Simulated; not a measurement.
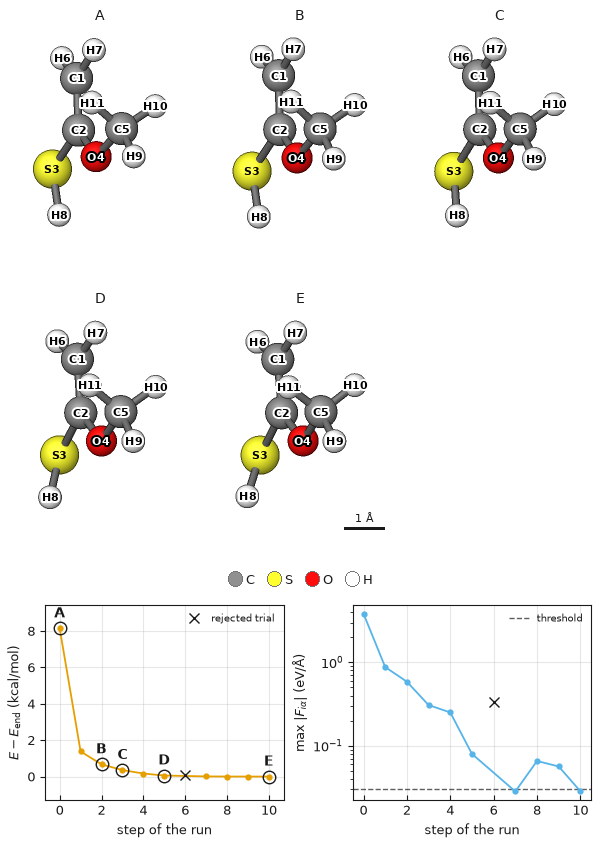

Frames of a relaxation of C3H6OS (coarse preliminary run), marked on the history of the run. Style: ball-and-stick. Shown from a free direction.

The start comes from a force field.

The calculation used RKS PBE-D4/def2-SVP.

Input
```yaml
crystal:
  periodic: [false, false, false]
  atoms:
    - {symbol: C, position_ang: [0.105900, 1.282900, 0.681300]}
    - {symbol: C, position_ang: [-0.195600, 0.014300, 0.810400]}
    - {symbol: S, position_ang: [-0.684600, -0.578100, 2.362300]}
    - {symbol: O, position_ang: [-0.048000, -0.926900, -0.178000]}
    - {symbol: C, position_ang: [0.251100, -0.524500, -1.498600]}
    - {symbol: H, position_ang: [-0.024300, 2.025900, 1.509700]}
    - {symbol: H, position_ang: [0.375500, 1.776900, -0.268100]}
    - {symbol: H, position_ang: [-0.744000, -1.848700, 2.014900]}
    - {symbol: H, position_ang: [0.257100, -1.381800, -2.087000]}
    - {symbol: H, position_ang: [-0.475700, 0.195500, -1.862400]}
    - {symbol: H, position_ang: [1.248200, -0.092400, -1.463900]}
basis:
  gaussian: {orbitals: def2-SVP}
hamiltonian: {xc: pbe, dispersion: d4}
relax: {f_tol: 0.03, max_steps: 200}
```

Launched with:
```bash
dft run in.yaml --threads 4 --pin off --events-out ev --progress --plain --max-ram 10444MiB
```

Q: What happens along the run?

A: The atom that moves furthest after the best rigid fit is H8 (0.33 Å). By element the largest moves are H 0.33 Å, S 0.22 Å, O 0.21 Å, C 0.08 Å. Some distances before and after: C5–H9 1.040 → 1.105 Å, C2–S3 1.732 → 1.781 Å, S3–H8 1.319 → 1.365 Å, C1–C2 1.310 → 1.354 Å. Bond angles that change, for instance: H6–C1–H7 111.6° → 118.2°, O4–C5–H11 106.1° → 111.4°, S3–C2–O4 116.2° → 111.5°. Among other motions, groups turn about C2–S3 by about 30°. After 9 accepted moves (10 points after the start) the energy has fallen by 8.14 kcal/mol. Largest force component: 3.8 eV/Å at the start, 0.028 eV/Å at the end. The line search rejected the trial step at point 6 of the run, counted from 0. The forces were under the threshold at step 7 (counted from 0), but the run went on from there. The run took 10 s on 4 threads of Arm Neoverse V2, with other jobs on the host. From step 0 to 2: H8 moves most (0.10 Å), energy −7.47 kcal/mol. From step 2 to 3: H8 moves most (0.07 Å), energy −0.31 kcal/mol. From step 3 to 5: H8 moves most (0.18 Å), energy −0.30 kcal/mol. From step 5 to 10: H8 moves most (0.07 Å), energy −0.06 kcal/mol.
